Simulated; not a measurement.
## Run report: CClF₂NSi, geometry relaxation

CClF₂NSi, SMILES N#C[Si](F)(F)Cl, computed with MP2/6-31G*, RHF.

The geometry comes from this level: PBE0-D4/def2-TZVP. Figures and captions count atoms from 1; the log counts them from 0 in places.

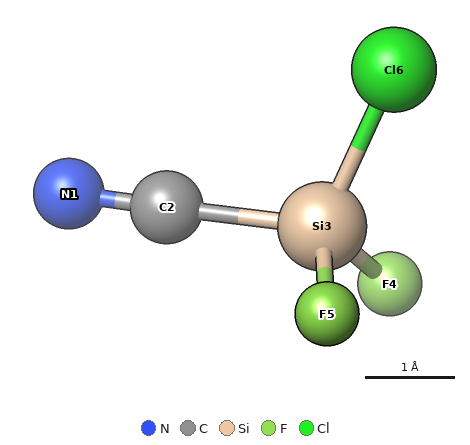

*The starting structure (ball-and-stick view, seen at a tilt; atoms are numbered from 1 in the order of the input).*

Bond lengths as drawn: Cl–Si 2.00 Å, C–N 1.15 Å, C–Si 1.83 Å and F–Si 1.57 Å.

**Summary**

| quantity | value |
| --- | --- |
| outcome | converged |
| total energy | −1040.616476 hartree |
| SCF energy | −1039.777895 hartree |
| MP2 energy | −1040.616476 hartree |
| correlation energy | −0.838581 hartree |
| basis functions | 98 |
| largest force | 0.002 eV/Å |
| SCF solution under orbital rotations | stable within restricted orbitals |
| HOMO of the SCF reference | −13.55 eV |
| LUMO of the SCF reference | 2.42 eV |
| hardware | 1 thread of Arm Neoverse V2, 24 GiB of memory available, shared host |
| wall time | 25 s |
| peak memory | 0.22 GiB |

**Input**
```yaml
crystal:
  periodic: [false, false, false]
  atoms:
    - {symbol: N, position_ang: [1.925400, -1.092200, 1.077400]}
    - {symbol: C, position_ang: [1.030100, -0.609300, 0.540000]}
    - {symbol: Si, position_ang: [-0.394400, 0.176700, -0.290300]}
    - {symbol: F, position_ang: [-1.487900, -0.920300, -0.527700]}
    - {symbol: F, position_ang: [0.087600, 0.719200, -1.679000]}
    - {symbol: Cl, position_ang: [-1.118900, 1.661900, 0.833400]}
basis:
  gaussian:
    orbitals: "6-31G*"
magnetization:
  spin_polarized: false
  initial_magnetization: 0
correlation:
  method: mp2
relax:
  f_tol: 0.002
output: {orbitals: {seedname: orbitals}}
```

Launched with:
```bash
dft run input.yaml --threads 1 --pin off --max-ram 3480MiB --events-out events.jsonl --progress --plain --runs-dir runs
```

**Output**
```
The last accepted step is kept in runs//last_step.txt (removed where the run ends without a failure and the disk answers)
Functional definition: HF
  name "HF"
  exchange = exact_x
  correlation = 0
these checks for a lower state are left out or cut short: cluster_reference
951 factors; integrals over basis functions are off by at most 1.4e-4 eV
mean field evaluation 1: about -28290.0219 eV, gradient 4.3e1 eV
mean field evaluation 2: about -28290.1192 eV, gradient 4.3e1 eV
mean field evaluation 4: about -28293.9105 eV, gradient 4.4e0 eV
mean field evaluation 8: about -28293.9748 eV, gradient 3.3e-1 eV
mean field -28293.97533648 eV, -1039.7844152705 hartree, gradient 8.7e-6 eV, S^2 0.000000; 0 other end points of the search recorded, 0 dependent functions left out
14 core orbitals not correlated: weight in the atoms' cores, before any rotation towards them, 1.000 or more for the frozen orbitals, at most 0.000 for the correlated occupied ones
reference -28293.97533648 eV, -1039.7844152705 hartree; 17, 17 occupied and 67, 67 virtual orbitals, 951 factors
second order -22.55371262 eV of doubles, -0.00000000 eV of singles
the calculation of the forces begins
relax step   1: F+E_penalty+E_count = -28316.52904910 eV  Δ(F+E_penalty+E_count) = +0.000e0 eV  max|allowed force component| = 3.026e0 eV/Å  Δτ_max = 0.0000 Å  (56 SCF iters, accepted)
these checks for a lower state are left out or cut short: starts, cluster_reference, orbital_swaps, neighbouring_geometries, increment
951 factors; integrals over basis functions are off by at most 1.6e-4 eV
mean field evaluation 16: about -28293.6801 eV, gradient 3.1e0 eV
mean field -28293.82621140 eV, -1039.7789350247 hartree, gradient 1.5e-6 eV, S^2 0.000000; 0 other end points of the search recorded, 0 dependent functions left out; unrestricted orbitals would lower it
14 core orbitals not correlated: weight in the atoms' cores, before any rotation towards them, 1.000 or more for the frozen orbitals, at most 0.000 for the correlated occupied ones
reference -28293.82621140 eV, -1039.7789350247 hartree; 17, 17 occupied and 67, 67 virtual orbitals, 951 factors
second order -22.78366784 eV of doubles, -0.00000000 eV of singles
the calculation of the forces begins
relax step   2: F+E_penalty+E_count = -28316.60987924 eV  Δ(F+E_penalty+E_count) = -8.083e-2 eV  max|allowed force component| = 5.577e-1 eV/Å  Δτ_max = 0.0290 Å  (49 SCF iters, accepted)
these checks for a lower state are left out or cut short: starts, cluster_reference, orbital_swaps, neighbouring_geometries, increment
951 factors; integrals over basis functions are off by at most 1.6e-4 eV
mean field evaluation 32: about -28293.8015 eV, gradient 9.3e-7 eV
mean field -28293.80146068 eV, -1039.7780254524 hartree, gradient 1.5e-6 eV, S^2 0.000000; 0 other end points of the search recorded, 0 dependent functions left out; unrestricted orbitals would lower it
14 core orbitals not correlated: weight in the atoms' cores, before any rotation towards them, 1.000 or more for the frozen orbitals, at most 0.000 for the correlated occupied ones
reference -28293.80146068 eV, -1039.7780254524 hartree; 17, 17 occupied and 67, 67 virtual orbitals, 951 factors
second order -22.81499659 eV of doubles, -0.00000000 eV of singles
the calculation of the forces begins
relax step   3: F+E_penalty+E_count = -28316.61645727 eV  Δ(F+E_penalty+E_count) = -6.578e-3 eV  max|allowed force component| = 1.471e-1 eV/Å  Δτ_max = 0.0093 Å  (49 SCF iters, accepted)
these checks for a lower state are left out or cut short: starts, cluster_reference, orbital_swaps, neighbouring_geometries, increment
951 factors; integrals over basis functions are off by at most 1.6e-4 eV
mean field -28293.79766678 eV, -1039.7778860293 hartree, gradient 7.8e-6 eV, S^2 0.000000; 0 other end points of the search recorded, 0 dependent functions left out; unrestricted orbitals would lower it
14 core orbitals not correlated: weight in the atoms' cores, before any rotation towards them, 1.000 or more for the frozen orbitals, at most 0.000 for the correlated occupied ones
reference -28293.79766678 eV, -1039.7778860293 hartree; 17, 17 occupied and 67, 67 virtual orbitals, 951 factors
second order -22.81917165 eV of doubles, -0.00000000 eV of singles
the calculation of the forces begins
relax step   4: F+E_penalty+E_count = -28316.61683843 eV  Δ(F+E_penalty+E_count) = -3.812e-4 eV  max|allowed force component| = 2.452e-2 eV/Å  Δτ_max = 0.0033 Å  (39 SCF iters, accepted)
these checks for a lower state are left out or cut short: starts, cluster_reference, orbital_swaps, neighbouring_geometries, increment
951 factors; integrals over basis functions are off by at most 1.6e-4 eV
mean field -28293.79791220 eV, -1039.7778950483 hartree, gradient 3.4e-6 eV, S^2 0.000000; 0 other end points of the search recorded, 0 dependent functions left out
14 core orbitals not correlated: weight in the atoms' cores, before any rotation towards them, 1.000 or more for the frozen orbitals, at most 0.000 for the correlated occupied ones
reference -28293.79791220 eV, -1039.7778950483 hartree; 17, 17 occupied and 67, 67 virtual orbitals, 951 factors
second order -22.81895556 eV of doubles, -0.00000000 eV of singles
the calculation of the forces begins
relax step   5: F+E_penalty+E_count = -28316.61686776 eV  Δ(F+E_penalty+E_count) = -2.933e-5 eV  max|allowed force component| = 1.723e-3 eV/Å  Δτ_max = 0.0013 Å  (38 SCF iters, accepted)
these checks for a lower state are left out or cut short: cluster_reference
951 factors; integrals over basis functions are off by at most 1.6e-4 eV
mean field evaluation 64: about -28293.7978 eV, gradient 1.5e-1 eV
```

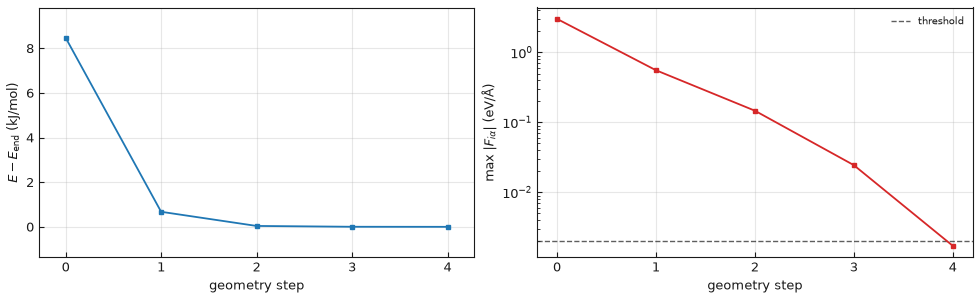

*Progress of the relaxation, step by step (the first geometry is step 0 here and step 1 in the log).*

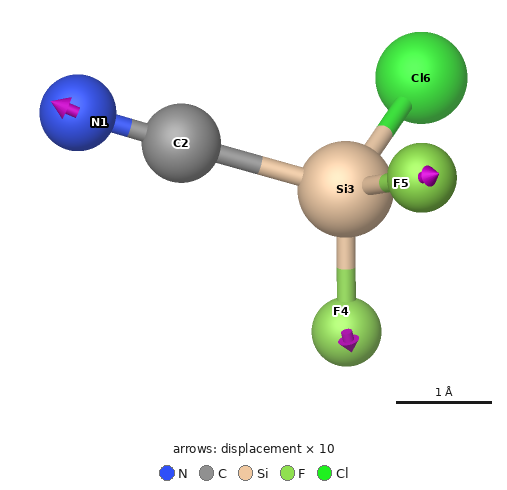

*The starting structure with the displacements as pink arrows, magnified 10 times (ball-and-stick view, seen at a tilt). The two geometries are laid on each other by the best rigid fit.*

The atom that moves furthest after the best rigid fit is N1 (0.031 Å). By element the largest moves are N 0.031 Å, F 0.026 Å, Cl 0.008 Å, C 0.004 Å, Si 0.002 Å. Distances before and after: N1–C2 1.150 → 1.184 Å, Si3–F4 1.567 → 1.590 Å, Si3–Cl6 1.998 → 2.005 Å. After 4 geometry steps the energy has fallen by 8.47 kJ/mol. The largest force component goes from 3 to 0.0017 eV/Å. (Atoms are counted from 1 in the order of the input.)

```
mean field -28293.79791220 eV, -1039.7778950483 hartree, gradient 3.4e-6 eV, S^2 0.000000; 1 other end points of the search recorded, 0 dependent functions left out; unrestricted orbitals would lower it
14 core orbitals not correlated: weight in the atoms' cores, before any rotation towards them, 1.000 or more for the frozen orbitals, at most 0.000 for the correlated occupied ones
reference -28293.79791220 eV, -1039.7778950483 hartree; 17, 17 occupied and 67, 67 virtual orbitals, 951 factors
second order -22.81895556 eV of doubles, -0.00000000 eV of singles
the calculation of the forces begins
Total energy: -28316.61686776 eV, -1040.6164761979 hartree
Atom 0 at     1.948895    -1.101898     1.095760 Å, force     0.000253    -0.000152     0.000145 eV/Å
Atom 1 at     1.027530    -0.606726     0.540073 Å, force     0.001723    -0.000980     0.000935 eV/Å
Atom 2 at    -0.396107     0.177255    -0.291702 Å, force    -0.000858     0.001059     0.000338 eV/Å
Atom 3 at    -1.510176    -0.932537    -0.529937 Å, force     0.000019     0.001096    -0.000453 eV/Å
Atom 4 at     0.090858     0.733521    -1.699884 Å, force    -0.001116    -0.000094     0.000374 eV/Å
Atom 5 at    -1.119100     1.666385     0.839489 Å, force    -0.000020    -0.000929    -0.001340 eV/Å
Dipole moment:    -0.264549     0.186118    -0.096980 e Å
Checks for a lower state left out: cluster_reference
```

**Trajectory as extended XYZ (Å, eV, eV/Å), 5 frames, from step=1 to step=5**
```
6
Properties=species:S:1:pos:R:3:forces:R:3 step=1 energy=-28316.52905
N     1.9254   -1.0922    1.0774    3.0264  -1.6347   1.8135
C     1.0301   -0.6093    0.5400   -3.0080   1.6448  -1.7746
Si   -0.3944    0.1767   -0.2903    0.4301   0.1789   0.8543
F    -1.4879   -0.9203   -0.5277   -0.7258  -0.7111  -0.1161
F     0.0876    0.7192   -1.6790    0.3314   0.3891  -0.8919
Cl   -1.1189    1.6619    0.8334   -0.0542   0.1330   0.1149
6
Properties=species:S:1:pos:R:3:forces:R:3 step=2 energy=-28316.60988
N     1.9472   -1.1012    1.0944    0.0583  -0.0310   0.0358
C     1.0263   -0.6061    0.5394   -0.0612   0.0343  -0.0355
Si   -0.3979    0.1764   -0.2955    0.2164   0.1796   0.5577
F    -1.5015   -0.9259   -0.5320   -0.3852  -0.3686  -0.0654
F     0.0864    0.7266   -1.6923    0.1669   0.2058  -0.4706
Cl   -1.1186    1.6662    0.8399    0.0049  -0.0201  -0.0220
6
Properties=species:S:1:pos:R:3:forces:R:3 step=3 energy=-28316.61646
N     1.9496   -1.1021    1.0964   -0.0398   0.0225  -0.0222
C     1.0277   -0.6064    0.5409    0.0256  -0.0196   0.0067
Si   -0.3965    0.1764   -0.2935    0.0544   0.0499   0.1471
F    -1.5094   -0.9305   -0.5306   -0.0808  -0.0868  -0.0187
F     0.0891    0.7329   -1.6986    0.0398   0.0387  -0.1073
Cl   -1.1185    1.6657    0.8392    0.0009  -0.0048  -0.0056
6
Properties=species:S:1:pos:R:3:forces:R:3 step=4 energy=-28316.61684
N     1.9493   -1.1022    1.0959   -0.0040   0.0008  -0.0043
C     1.0280   -0.6076    0.5395    0.0040   0.0040   0.0113
Si   -0.3959    0.1778   -0.2906   -0.0041  -0.0131  -0.0245
F    -1.5097   -0.9320   -0.5306   -0.0020   0.0001   0.0085
F     0.0901    0.7328   -1.6996    0.0041   0.0065   0.0039
Cl   -1.1200    1.6670    0.8391    0.0020   0.0016   0.0051
6
Properties=species:S:1:pos:R:3:forces:R:3 step=5 energy=-28316.61687
N     1.9489   -1.1019    1.0958    0.0003  -0.0002   0.0001
C     1.0275   -0.6067    0.5401    0.0017  -0.0010   0.0009
Si   -0.3961    0.1773   -0.2917   -0.0009   0.0011   0.0003
F    -1.5102   -0.9325   -0.5299    0.0000   0.0011  -0.0005
F     0.0909    0.7335   -1.6999   -0.0011  -0.0001   0.0004
Cl   -1.1191    1.6664    0.8395    0.0000  -0.0009  -0.0013
```

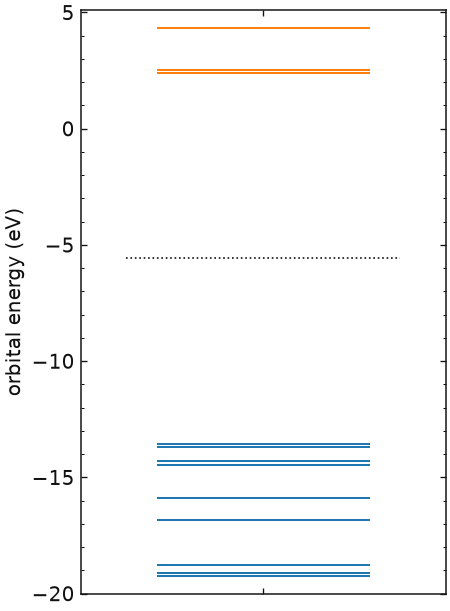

*Orbital energies near the frontier (SCF reference); the dotted line parts filled from empty levels, and levels within 0.02 eV of each other stand side by side.*

Highest filled −13.55 eV, lowest empty 2.42 eV, 15.97 eV apart.
